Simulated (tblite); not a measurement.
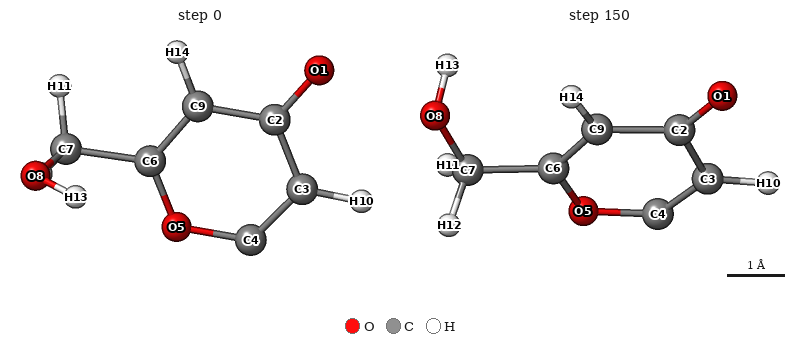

The structure of C6H5O3 (multiplicity 2) before (left) and after (right) a relaxation, at one scale.

Style: ball-and-stick. Shown at a tilt.

All numbers below come from GFN2-xTB geometry optimisation, gas phase (tblite). 

Q: What changed between the two?

A: The energy falls by 69.7 kJ/mol in 150 geometry steps. The atom that moves furthest after the best rigid fit is H13 (2.60 Å). Largest moves by element: H 2.60 Å, O 1.07 Å, C 0.77 Å. Near-neighbour distances that change, for instance: C2–C3 1.391 → 1.483 Å, C2–C9 1.377 → 1.452 Å, O1–C2 1.267 → 1.212 Å, C3–C4 1.371 → 1.323 Å. Bond angles that change, for instance: O8–C7–H12 114.5° → 106.0°, C6–C7–O8 105.9° → 113.8°, O8–C7–H11 105.0° → 112.0°. Among other motions, torsion angles change about C6–C7 by about 110°, C7–O8 by about 60°.

Run time: the GFN2-xTB geometry optimisation behind this (14 atoms in its input) needed 0.8 s (wall time) on one thread of AMD EPYC 9B14, with a peak memory of 0.18 GiB. The host was shared with other jobs.
